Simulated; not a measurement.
# CH₃F₃OTi: what the fields show

Input file:

```
crystal:
  periodic: [false, false, false]
  atoms:
    - symbol: C
      position_ang: [0.273745, -1.254344, 0.973688]
    - symbol: F
      position_ang: [-1.306539, 0.685753, -2.205341]
    - symbol: F
      position_ang: [1.272691, 1.710411, -1.593306]
    - symbol: F
      position_ang: [-0.967647, 2.466576, -0.016669]
    - symbol: O
      position_ang: [0.046690, -0.174543, 0.130204]
    - symbol: Ti
      position_ang: [-0.238026, 1.169041, -0.918956]
    - symbol: H
      position_ang: [-0.079011, -1.022050, 1.991637]
    - symbol: H
      position_ang: [-0.264259, -2.143230, 0.606198]
    - symbol: H
      position_ang: [1.350855, -1.483912, 1.015447]
basis:
  gaussian: {orbitals: def2-SVPD}
magnetization: {spin_polarized: false, initial_magnetization: 0}
hamiltonian: {xc: {name: PBE0}}
output: {forces: true, orbitals: {seedname: orbitals}}
```

Launched as:

```sh
dft run input.yaml --threads 2 --pin off --max-ram 5220MiB --events-out events.jsonl --progress --plain --runs-dir runs
```

Geometry: PBE0-D4/def2-SVP.

Theory: isolated molecule in a Gaussian basis; Kohn-Sham density functional theory, functional PBE0.

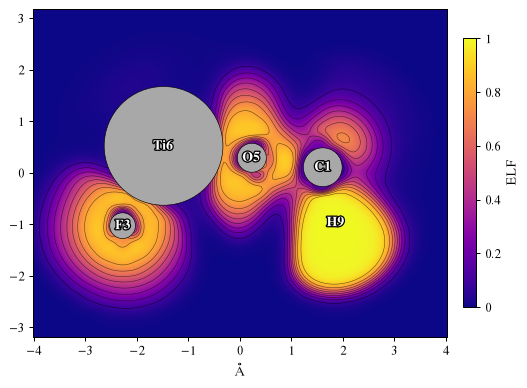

Figure 1. Electron localisation function on the plane of atoms O5, C1 and H9. Grey discs cover the atomic cores.

Interpret the plot.

Answer. The section cuts through C, F, O, Ti and H sites.
C–O (1.39 Å): the ELF peaks at about 0.90 between the atoms, as expected for a shared but strongly polarised pair.
Ti–O (1.73 Å): the ELF peaks at about 0.80 in the valence shell of O, 0.5 Å from its nucleus, and drops to about 0.20 between the two atoms.
Ti–F (1.74 Å): the ELF peaks at about 0.85 in the valence shell of F, 0.5 Å from its nucleus, and drops to about 0.25 between the two atoms.
C–H (1.10 Å): the ELF climbs to about 1 towards the hydrogen, as it does in any bond to H: a covalent bond by its length.

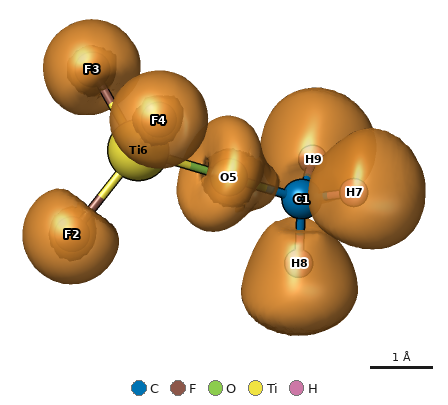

Figure 2. Isosurface of the ELF at 0.75 (orange), seen at a tilt. Core shells and regions of very low density are left out.

Describe the localisation domains.

Answer. At this value the surface marks out three regions around hydrogen nuclei, one region on O in which the atom's valence shell and bonds are merged and three regions wrapped around F (the valence shell of each).

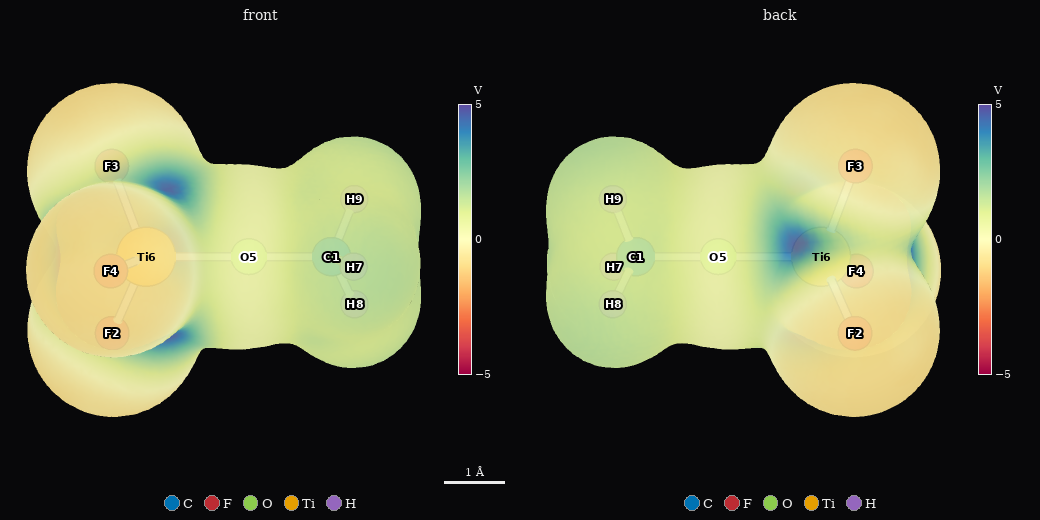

Figure 3. The electrostatic potential painted on the density surface at 0.004 e/bohr³, seen from the front and from behind; red is negative and blue positive.

Which sites attract a positive test charge, and which a negative one?

Answer. A positive charge is drawn to the negative regions and a negative charge to the positive ones. The most negative region (about −0.9 V) lies over F2, F3 and F4, the most positive (about +4.5 V) over Ti6.

Run time: the run behind this (9 atoms in its input) took 2.7 s (wall time) on 2 threads of AMD EPYC 9R45 (Zen 5). The host was shared with other jobs. The program was a development build.
